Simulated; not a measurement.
# MoW2 in the C11b ordering: electron–phonon coupling and resistivity

Question: is the lattice of MoW2 in the C11b ordering stable, and if so, what are its coupling constant and resistivity?

Calculated with an electronic-structure code; DFT PBE, scalar-relativistic, plane waves, PAW, in the first sound run; inputs show where later runs differ.

The structure was built from a prototype and need not be the compound's stable phase.

**1. Starting point**

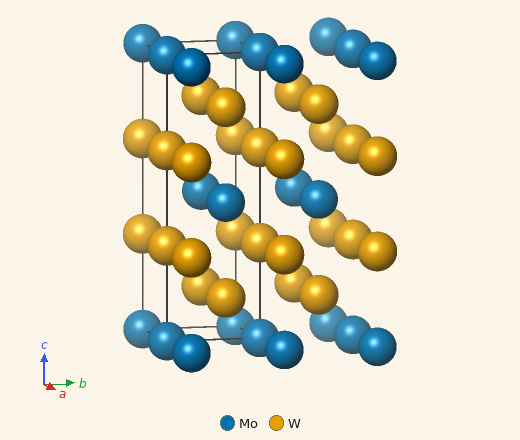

The starting structure, seen slightly off an axis (molybdenum blue, tungsten orange). 2×2×1 cells are drawn. This picture shows the conventional cell, with its axes. Some periodic images of atoms are drawn too.

Structure file:

```cif
data_structure
_symmetry_space_group_name_H-M 'I4/mmm'
_symmetry_Int_Tables_number 139
_cell_length_a 3.1567
_cell_length_b 3.1567
_cell_length_c 9.4700
_cell_angle_alpha 90.000
_cell_angle_beta 90.000
_cell_angle_gamma 90.000
_cell_volume 94.36
loop_
_atom_site_label
_atom_site_type_symbol
_atom_site_symmetry_multiplicity
_atom_site_Wyckoff_symbol
_atom_site_fract_x
_atom_site_fract_y
_atom_site_fract_z
_atom_site_occupancy
Mo1 Mo 2 a 0.00000 0.00000 0.00000 1
W1 W 4 e 0.00000 0.00000 0.33333 1
```

**2. Relaxation**

The structure is brought to rest under this functional.

Contents of input.yaml:

```yaml
crystal:
  lattice:
    - [3.15667, 0.0, 0.0]
    - [0.0, 3.15667, 0.0]
    - [1.57834, 1.57834, 4.73501]
  atoms:
    - { symbol: Mo, position: [0.0, 0.0, 0.0] }
    - { symbol: W, position: [0.66666667, 0.66666667, 0.66666667] }
    - { symbol: W, position: [0.33333333, 0.33333333, 0.33333333] }
kpoints:
  mp_grid: { grid: [10, 10, 10] }
hamiltonian:
  xc: pbe
scf:
  occupations: { method: gaussian, width: 0.1 }
output:
  forces: true
  stress: true
  eigenvalues: true
relax:
  adjacent_minimum: "off"
  f_tol: 0.005
  max_steps: 80
  cell: { stress_tol: 0.05 }
```

Launch:

```console
> dft run input.yaml --threads 4 --pin off --max-ram 8192MiB --backend cpu --events-out ev --progress --plain --runs-dir out
```

Numbers of over 12 decimals in the logs are rounded to 6 here.

Output:

```text
Engine: dft, x86_64-unknown-linux-gnu
Pseudopotentials: kind: paw
Pseudopotential: Mo, paw, valence charge 14, recommended cutoff 420 eV (normal), Mo.paw
Pseudopotential: W, paw, valence charge 14, recommended cutoff 420 eV (normal), W.paw
Functional definition: PBE
  parameter kappa = 0.804
  parameter beta = 0.066725
  exchange = pbe_x(kappa = kappa, mu = beta*pi^2/3)
  correlation = pbe_c(beta = beta)
Crystal: 3 atoms, lattice volume = 47.182 Å³
Basis set: ecut = 420 eV, 963 PW (Γ), exchange–correlation on 48×48×72 points (8 copies of the dense FFT grid, shifted against one another)
Bands: 26, of which v1, the nominal top of the filled ones, is band 21 counted from 1 (20 counted from 0)
Symmetry: 16 space group operations
Space group: I4/mmm (ITA 139), of the structure as read, at distance tolerance 3.6e-5 Å
k-points: 102 of 1000
Non-local potential: Mo, projectors of the file, l = 0: 3, l = 1: 2, l = 2: 2, l = 3: 1
Non-local potential: W, projectors of the file, l = 0: 3, l = 1: 2, l = 2: 2, l = 3: 1
PAW form: soft (Blöchl's): semilocal exchange-correlation on the pseudo side does not see the compensation charge
PAW one-centre angular grid: Mo, 590 points (default); XC on 64 Gauss nodes
PAW one-centre angular grid: W, 590 points (default); XC on 64 Gauss nodes
Initial density: superposition of atomic densities (neutral atoms: chi_scale 0, normalization atom), corrected by the library's trained network
Initial wavefunctions: pseudopotential atomic-orbital guess
Functional: x = pbe(κ = 0.804, μ = 0.219515), c = pbe(β = 0.066725)
SCF iter   1: F=—  HF=-25725.669670 eV  |F-HF|=—  |Δ(HF+E_count)|=         —  Δρ=2.39e-3  dr2=3.54e-3  ethr=1.77e-3  ⟨swp⟩=5.0  Hψ=10853  notcnv=0
preconditioner: auto → Kerker (q_TF=auto, 2.676 Å⁻¹)  [metal: Δε(μ)=0.045 eV  Ē_g=5.051 eV  σ=0.100 eV  W_gap=0.25  n_scr=12 (ndim 8)  ℏωp=22.9 eV  f_vac=0.000  D(μ)=1.18/eV (n_scr^D=10)]
SCF iter   2: F=—  HF=-25725.669673 eV  |F-HF|=—  |Δ(HF+E_count)|=   2.90e-6  Δρ=1.38e-3  dr2=1.12e-3  ethr=8.44e-6  ⟨swp⟩=1.2  Hψ=3582  notcnv=0
SCF iter   3: F=—  HF=-25725.669616 eV  |F-HF|=—  |Δ(HF+E_count)|=   5.71e-5  Δρ=1.93e-4  dr2=2.11e-5  ethr=2.66e-6  ⟨swp⟩=2.2  Hψ=3205  notcnv=0
SCF iter   4: F=—  HF=-25725.669608 eV  |F-HF|=—  |Δ(HF+E_count)|=   8.63e-6  Δρ=3.79e-5  dr2=7.43e-7  ethr=5.03e-8  ⟨swp⟩=2.0  Hψ=3622  notcnv=0
iter 5 did not close the SCF: its close was put off for the readings that it lacked (scf_convergence_deferred on its scf_iter line)
SCF iter   5: F=-25725.669608 eV  HF=-25725.669608 eV  |F-HF|=1.34e-8  |Δ(HF+E_count)|=   2.76e-9  Δρ=9.61e-6  dr2=3.45e-8  ethr=1.77e-9  ⟨swp⟩=2.2  Hψ=3593  notcnv=0
SCF iter   6: F=-25725.669608 eV  HF=-25725.669608 eV  |F-HF|=4.15e-10  |Δ(HF+E_count)|=   2.93e-9  Δρ=1.60e-6  dr2=1.14e-9  ethr=8.22e-11  ⟨swp⟩=3.8  Hψ=9479  notcnv=0
SCF 1 converged in 6 iterations: F = -25725.669608 eV  dr2 = 1.14e-9
  greatest PAW one-centre occupation: 1.000 electrons in one spin orbital (limit 2), on the W atom at site 2 (counted from 0), in its partial waves of l = 0
relax step   1: F+E_penalty+E_count = -25725.66960761 eV  Δ(F+E_penalty+E_count) = +0.000e0 eV  max|allowed force component| = 7.576e-2 eV/Å  Δτ_max = 0.0000 Å  P = +5.575 GPa  Ω = 47.182 Å³  (6 SCF iters, dr2 threshold 1.00e-7 eV, accepted)
Crystal: 3 atoms, lattice volume = 50.503 Å³
Basis set: ecut = 420 eV, 981 PW (Γ), exchange–correlation on 48×48×72 points (8 copies of the dense FFT grid, shifted against one another)
Initial density: handed on by an earlier stage of this run
Initial wavefunctions: those handed on with the density
iter 1 solved again at ethr=1.00e-4 eV; its pass at ethr=3.10e-3 eV (dr2=4.21e-2 eV) is discarded
SCF iter   1: F=—  HF=-25725.582162 eV  |F-HF|=—  |Δ(HF+E_count)|=         —  Δρ=5.96e-3  dr2=4.20e-2  ethr=1.00e-4  ⟨swp⟩=1.0  Hψ=15789  notcnv=0
preconditioner: auto → Kerker (q_TF=auto, 2.646 Å⁻¹)  [metal: Δε(μ)=0.061 eV  Ē_g=4.685 eV  σ=0.100 eV  W_gap=0.33  n_scr=12 (ndim 8)  ℏωp=22.2 eV  f_vac=0.000  D(μ)=1.28/eV (n_scr^D=10)]
SCF iter   2: F=—  HF=-25725.579642 eV  |F-HF|=—  |Δ(HF+E_count)|=   2.52e-3  Δρ=3.18e-3  dr2=1.16e-2  ethr=1.00e-4  ⟨swp⟩=1.0  Hψ=2652  notcnv=0
SCF iter   3: F=—  HF=-25725.578715 eV  |F-HF|=—  |Δ(HF+E_count)|=   9.27e-4  Δρ=3.69e-4  dr2=1.25e-4  ethr=2.77e-5  ⟨swp⟩=1.7  Hψ=2834  notcnv=0
SCF iter   4: F=—  HF=-25725.578695 eV  |F-HF|=—  |Δ(HF+E_count)|=   2.01e-5  Δρ=6.17e-5  dr2=3.19e-6  ethr=2.97e-7  ⟨swp⟩=2.1  Hψ=3539  notcnv=0
iter 5 did not close the SCF: its close was put off for the readings that it lacked (scf_convergence_deferred on its scf_iter line)
SCF iter   5: F=-25725.578694 eV  HF=-25725.578694 eV  |F-HF|=7.49e-8  |Δ(HF+E_count)|=   5.40e-7  Δρ=1.28e-5  dr2=1.23e-7  ethr=7.59e-9  ⟨swp⟩=2.0  Hψ=3572  notcnv=0
SCF iter   6: F=-25725.578694 eV  HF=-25725.578694 eV  |F-HF|=1.38e-9  |Δ(HF+E_count)|=   2.58e-8  Δρ=2.55e-6  dr2=3.30e-9  ethr=2.92e-10  ⟨swp⟩=2.3  Hψ=9125  notcnv=0
SCF 2 converged in 6 iterations: F = -25725.578694 eV  dr2 = 3.30e-9
relax step   2: F+E_penalty+E_count = -25725.57869424 eV  Δ(F+E_penalty+E_count) = +9.091e-2 eV  max|allowed force component| = 2.068e-1 eV/Å  Δτ_max = 0.0082 Å  P = -12.939 GPa  Ω = 50.503 Å³  energy of the carried Pulay correction = -1.358e-3 eV  (6 SCF iters, dr2 threshold 3.00e-7 eV, rejected (line search))
Crystal: 3 atoms, lattice volume = 48.136 Å³
iter 1 solved again at ethr=4.22e-5 eV; its pass at ethr=3.10e-3 eV (dr2=1.77e-2 eV) is discarded
SCF iter   1: F=—  HF=-25725.685848 eV  |F-HF|=—  |Δ(HF+E_count)|=         —  Δρ=4.07e-3  dr2=1.78e-2  ethr=4.22e-5  ⟨swp⟩=1.0  Hψ=14119  notcnv=0
preconditioner: auto → Kerker (q_TF=auto, 2.667 Å⁻¹)  [metal: Δε(μ)=0.012 eV  Ē_g=4.946 eV  σ=0.100 eV  W_gap=0.07  n_scr=12 (ndim 8)  ℏωp=22.7 eV  f_vac=0.000  D(μ)=1.18/eV (n_scr^D=10)]
SCF iter   2: F=—  HF=-25725.684750 eV  |F-HF|=—  |Δ(HF+E_count)|=   1.10e-3  Δρ=2.22e-3  dr2=5.17e-3  ethr=4.22e-5  ⟨swp⟩=1.0  Hψ=2652  notcnv=0
SCF iter   3: F=—  HF=-25725.684331 eV  |F-HF|=—  |Δ(HF+E_count)|=   4.19e-4  Δρ=2.40e-4  dr2=3.80e-5  ethr=1.23e-5  ⟨swp⟩=1.8  Hψ=2914  notcnv=0
SCF iter   4: F=—  HF=-25725.684327 eV  |F-HF|=—  |Δ(HF+E_count)|=   3.98e-6  Δρ=4.13e-5  dr2=1.01e-6  ethr=9.06e-8  ⟨swp⟩=2.0  Hψ=3852  notcnv=0
SCF iter   5: F=—  HF=-25725.684327 eV  |F-HF|=—  |Δ(HF+E_count)|=   1.59e-7  Δρ=8.77e-6  dr2=5.38e-8  ethr=2.40e-9  ⟨swp⟩=2.0  Hψ=3674  notcnv=0
SCF iter   6: F=—  HF=-25725.684327 eV  |F-HF|=—  |Δ(HF+E_count)|=   1.32e-8  Δρ=2.52e-6  dr2=3.27e-9  ethr=1.28e-10  ⟨swp⟩=2.0  Hψ=3872  notcnv=0
SCF iter   7: F=—  HF=-25725.684327 eV  |F-HF|=—  |Δ(HF+E_count)|=  4.18e-10  Δρ=3.46e-7  dr2=4.80e-11  ethr=7.78e-12  ⟨swp⟩=2.0  Hψ=3590  notcnv=0
SCF iter   8: F=-25725.684327 eV  HF=-25725.684327 eV  |F-HF|=3.64e-12  |Δ(HF+E_count)|=  7.28e-12  Δρ=5.74e-8  dr2=1.00e-12  ethr=1.00e-12  ⟨swp⟩=6.1  Hψ=11654  notcnv=0
SCF 3 converged in 8 iterations: F = -25725.684327 eV  dr2 = 1.00e-12
relax step   3: F+E_penalty+E_count = -25725.68432682 eV  Δ(F+E_penalty+E_count) = -1.472e-2 eV  max|allowed force component| = 1.058e-2 eV/Å  Δτ_max = 0.0022 Å  P = -0.447 GPa  Ω = 48.136 Å³  energy of the carried Pulay correction = -3.995e-4 eV  (8 SCF iters, accepted)
[...]
relax step   4: F+E_penalty+E_count = -25725.68446074 eV  Δ(F+E_penalty+E_count) = -1.339e-4 eV  max|allowed force component| = 1.839e-3 eV/Å  Δτ_max = 0.0003 Å  P = -0.021 GPa  Ω = 48.065 Å³  energy of the carried Pulay correction = -3.700e-4 eV  (6 SCF iters, dr2 threshold 3.00e-7 eV, accepted)
[...]
relax step   5: F+E_penalty+E_count = -25725.68446979 eV  Δ(F+E_penalty+E_count) = -9.046e-6 eV  max|allowed force component| = 1.769e-3 eV/Å  Δτ_max = 0.0000 Å  P = +0.015 GPa  Ω = 48.059 Å³  energy of the carried Pulay correction = -3.676e-4 eV  (6 SCF iters, dr2 threshold 3.75e-8 eV, accepted)
Initial wavefunctions: pseudopotential atomic-orbital guess (no wavefunctions were taken with the density)
iter 1 solved again at ethr=1.18e-8 eV; its pass at ethr=3.10e-3 eV (dr2=4.97e-6 eV) is discarded
SCF iter   1: F=—  HF=-25725.684837 eV  |F-HF|=—  |Δ(HF+E_count)|=         —  Δρ=5.42e-5  dr2=1.80e-7  ethr=1.18e-8  ⟨swp⟩=3.8  Hψ=18616  notcnv=0
SCF iter   2: F=—  HF=-25725.684836 eV  |F-HF|=—  |Δ(HF+E_count)|=   7.43e-7  Δρ=2.88e-5  dr2=4.97e-8  ethr=4.28e-10  ⟨swp⟩=1.6  Hψ=3101  notcnv=0
SCF iter   3: F=—  HF=-25725.684836 eV  |F-HF|=—  |Δ(HF+E_count)|=   1.04e-7  Δρ=1.20e-6  dr2=2.54e-10  ethr=1.18e-10  ⟨swp⟩=2.6  Hψ=4733  notcnv=0
iter 4 did not close the SCF: its close was put off for the readings that it lacked (scf_convergence_deferred on its scf_iter line)
SCF iter   4: F=-25725.684836 eV  HF=-25725.684836 eV  |F-HF|=7.28e-12  |Δ(HF+E_count)|=  6.55e-11  Δρ=2.73e-7  dr2=1.97e-11  ethr=1.00e-12  ⟨swp⟩=1.1  Hψ=2677  notcnv=0
iter 5 did not close the SCF: its close was put off for the readings that it lacked (scf_convergence_deferred on its scf_iter line)
SCF iter   5: F=-25725.684836 eV  HF=-25725.684836 eV  |F-HF|=3.64e-12  |Δ(HF+E_count)|=    0.00e0  Δρ=2.49e-8  dr2=1.74e-13  ethr=1.00e-12  ⟨swp⟩=1.0  Hψ=2652  notcnv=0
iter 6 did not close the SCF: its close was put off for the readings that it lacked (scf_convergence_deferred on its scf_iter line)
SCF iter   6: F=-25725.684836 eV  HF=-25725.684836 eV  |F-HF|=3.64e-12  |Δ(HF+E_count)|=    0.00e0  Δρ=3.41e-9  dr2=4.27e-15  ethr=1.00e-12  ⟨swp⟩=1.0  Hψ=2652  notcnv=0
iter 7 did not close the SCF: its close was put off for the readings that it lacked (scf_convergence_deferred on its scf_iter line)
SCF iter   7: F=-25725.684836 eV  HF=-25725.684836 eV  |F-HF|=1.82e-11  |Δ(HF+E_count)|=  1.09e-11  Δρ=8.92e-10  dr2=3.18e-16  ethr=1.00e-12  ⟨swp⟩=1.0  Hψ=2652  notcnv=0
SCF iter   8: F=-25725.684836 eV  HF=-25725.684836 eV  |F-HF|=0.00e0  |Δ(HF+E_count)|=  1.09e-11  Δρ=1.37e-10  dr2=1.16e-17  ethr=1.00e-12  ⟨swp⟩=2.8  Hψ=6852  notcnv=0
SCF 6 converged in 8 iterations: F = -25725.684836 eV  dr2 = 1.16e-17
relax step   6: F+E_penalty+E_count = -25725.68483608 eV  Δ(F+E_penalty+E_count) = -3.663e-4 eV  max|allowed force component| = 1.799e-3 eV/Å  Δτ_max = 0.0000 Å  P = +0.013 GPa  Ω = 48.059 Å³  stress off target by 1.59e-2 GPa  SCF on the basis re-selected at this cell (its energy is not comparable with the rows above)  (8 SCF iters)
basis re-selected at this cell: Δ(F+E_penalty+E_count) = -3.663e-4 eV, ΔP = -0.002 GPa vs the last step (what re-selecting the basis moved, of the pressure what is left beyond the Pulay correction that the steps carried, after the strain that the cell walked since its last selection, with what the two solves' SCF thresholds leave and, on support functions, any second-order correction that the steps lacked; it is no m [...]
SCF converged after 8 iterations
Free energy (F): -25725.684836 eV
Harris-Foulkes:  -25725.684836 eV  (|F-HF|=0.00e0)
Internal energy: -25725.678859 eV  (E = F + TS)
E sigma→0 (E₀):  -25725.681848 eV
Entropy (-TS):   -0.005977 eV (-1.992 meV/atom)
Fermi energy:    21.709386 eV
--- Per-component energies (eV) ---
  E_band       = -233.057323
  E_kinetic    = 1339.218988
  E_local      = -2012.622612  (includes V_loc(G=0)·N_el)
  E_nonlocal   = 143.024041
  E_hartree    = 698.444162
  E_xc         = -717.078718
  E_vxc        = -706.221885  (∫ρ·V_xc dr)
  E_paw        = -20325.847115  (= ΣΔE_a)
  E_vpaw       = -393.344095  (= ΣTr[D̂ρ^β])
  E_aug_tail   = -0.000083  (compensation charges beyond the density's cutoff)
  E_ewald      = -4850.817521
  E_smearing   = -0.005977  (= −TS)
  E_closure    = -0.000000  (closes the sum)
  Σ components = -25725.684836   (vs F -25725.684836, Δ=0.00e0)
--- Forces (eV/Å), atoms counted from 1 ---
  atom   1  Mo    -0.00000000     0.00000000     0.00000000
  atom   2  W     -0.00000000    -0.00000000    -0.00179934
  atom   3  W      0.00000000     0.00000000     0.00179934
  max |Σ_I F_I| component: 2.17e-19 eV/Å
--- Stress (GPa, compression-positive) ---
        0.015905       0.000000      -0.000000
        0.000000       0.015905      -0.000000
       -0.000000      -0.000000       0.005854
  P = ⅓ Tr σ = 0.0126 GPa (0.126 kbar)
--- Band table (eV; the first three rows and the last of 102) ---
  k-point 0: bands = [... 17 lower, 20.4677, 20.4801, 20.4801, 22.3907, 22.3907, 22.7607, 22.7607, 23.7212, ... 1 higher]
  k-point 1: bands = [... 17 lower, 20.4698, 20.4698, 20.5142, 21.9065, 21.9065, 23.3642, 23.3642, 23.6051, ... 1 higher]
  k-point 2: bands = [... 17 lower, 20.4464, 20.4464, 20.6526, 21.3986, 21.3986, 23.1810, 23.1931, 23.9059, ... 1 higher]
  k-point 101: bands = [... 17 lower, 18.8907, 19.1018, 21.3303, 21.9621, 23.6745, 24.0134, 24.0195, 24.8008, ... 1 higher]
--- Relaxed structure (5 steps of the walk, 4 accepted, 1 SCFs on fresh bases) ---
  F+E_penalty+E_count = -25725.68483608 eV   max|allowed force component| = 1.799e-3 eV/Å   (the final SCF, on the basis selected at the relaxed cell)
  cell:  # Å, volume = 48.0587 Å³
    - [3.177361, -4.428682580099507e-13, -1.6775892325437453e-6]
    - [-4.428682579245704e-13, 3.177361, -1.6775892325413292e-6]
    - [1.588683, 1.588683, 4.760353]
  atoms:
    - { symbol: Mo, position: [0, 0, 0] }
    - { symbol: W, position: [0.666467, 0.666467, 0.667066] }
    - { symbol: W, position: [0.333533, 0.333533, 0.332934] }
```

It took 7.6 s on 4 threads of Intel Xeon Platinum 8375C at 2.90GHz (Ice Lake), shared host; peak memory 0.52 GiB; 28 s of CPU time.

The steps of the relaxation:

| step | energy less that of the first step (eV) | largest force component (eV/Å) | pressure (GPa) | volume (Å³) |
| --- | --- | --- | --- | --- |
| 1 | 0.0000 | 0.0758 | 5.58 | 47.18 |
| 2 | 0.0909 | 0.2068 | -12.94 | 50.50 |
| 3 | -0.0147 | 0.0106 | -0.45 | 48.14 |
| 4 | -0.0149 | 0.0018 | -0.02 | 48.06 |
| 5 | -0.0149 | 0.0018 | 0.02 | 48.06 |
| 6* | -0.0152 | 0.0018 | 0.01 | 48.06 |

Relaxation steps marked * repeat the geometry before them on a plane-wave basis chosen anew for their cell, so energy and pressure can jump there. Relaxation step 2 was tried and not accepted.

The run keeps the 16 symmetry operations that it works with, so distortions that break them were not tested.

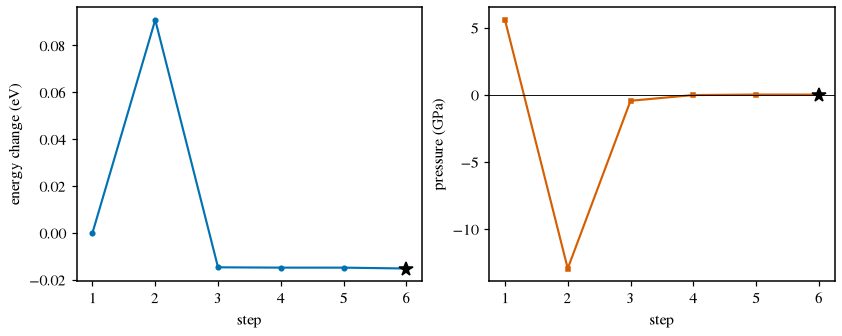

Energy and pressure along the relaxation. Stars mark steps on a basis chosen anew.

```
conventional cell, symmetrised  before  after  change
                         a (Å)   3.157  3.177  +0.7 %
                         b (Å)   3.157  3.177  +0.7 %
                         c (Å)   9.470  9.521  +0.5 %
              volume (Å³/atom)   15.73  16.02  +1.9 %
```

The relaxed structure:

```xyz
3
Lattice="3.1774 0.0000 0.0000 0.0000 3.1774 0.0000 1.5887 1.5887 4.7604" Properties=species:S:1:pos:R:3 pbc="T T T"
Mo    0.0000    0.0000    0.0000
W     3.1774    3.1774    3.1755
W     1.5887    1.5887    1.5849
```

This step gave:

- pressure: 0.01255 GPa
- volume per atom: 16.02 Å³
- metallic on mesh: yes
- gap on the k-mesh: 0 eV

The largest force is now 0.0018 eV/Å and the largest stress component 0.016 GPa.

**3. Relaxing tightly for phonons**

Residual forces and stress shift phonon frequencies, so the cell is relaxed again, with tight thresholds and the mesh and smearing of this input.

Contents of input.yaml:

```yaml
crystal:
  lattice:
    - [3.1773607167, 0.0, -1.6776e-06]
    - [0.0, 3.1773607167, -1.6776e-06]
    - [1.5886828717, 1.5886828717, 4.7603533623]
  atoms:
    - { symbol: Mo, position: [0.0, 0.0, 0.0] }
    - { symbol: W, position: [0.6664670216, 0.6664670216, 0.6670659568] }
    - { symbol: W, position: [0.3335329784, 0.3335329784, 0.3329340432] }
kpoints:
  mp_grid: { grid: [10, 10, 10] }
hamiltonian:
  xc: pbe
scf:
  occupations: { method: methfessel_paxton, width: 0.2 }
output:
  forces: true
  stress: true
  eigenvalues: true
relax:
  adjacent_minimum: "off"
  f_tol: 0.001
  max_steps: 60
  cell: { stress_tol: 0.01 }
```

Output:

```text
[the first part of the log is left out]
  E_vxc        = -706.217758  (∫ρ·V_xc dr)
  E_paw        = -20325.840777  (= ΣΔE_a)
  E_vpaw       = -393.336204  (= ΣTr[D̂ρ^β])
  E_aug_tail   = -0.000083  (compensation charges beyond the density's cutoff)
  E_ewald      = -4850.707032
  E_smearing   = 0.003404  (= −TS)
  E_closure    = 0.000000  (closes the sum)
  Σ components = -25725.680273   (vs F -25725.680273, Δ=0.00e0)
--- Forces (eV/Å), atoms counted from 1 ---
  atom   1  Mo    -0.00000000    -0.00000000     0.00000000
[...]
P = ⅓ Tr σ = 0.0014 GPa (0.014 kbar)
--- Band table (eV; the first three rows and the last of 102) ---
[...]
--- Relaxed structure (3 steps of the walk, 2 accepted, 1 SCFs on fresh bases) ---
[...]
cell:  # Å, volume = 48.0620 Å³
    - [3.177736, -4.4291800522099833e-13, -1.6777821658875659e-6]
    - [-4.4291800522098606e-13, 3.177736, -1.6777821658875402e-6]
    - [1.588871, 1.588871, 4.759554]
  atoms:
    - { symbol: Mo, position: [0, 0, 0] }
    - { symbol: W, position: [0.666469, 0.666469, 0.667061] }
    - { symbol: W, position: [0.333531, 0.333531, 0.332939] }
```

Wall time 4.7 s (4 threads); peak memory 0.52 GiB.

Little changed from the start: no atom moved by 0.005 Å and no cell edge by 0.1 %.

Numbers from this step:

* pressure: 0.001375 GPa

The largest force is now 1.4e-4 eV/Å and the largest stress component 0.0015 GPa, small enough for phonons.

[end of part 1 of 5]

[Logs are printed without paths, hosts, clocks, repeated set-up lines and the standing remarks that a program may print on its own settings, such as how far it seeks lower states.]

[Hosts, paths, dates, database ids (printed as entryN), source tags and the programs' standing remarks are cut or masked in the printed files.]
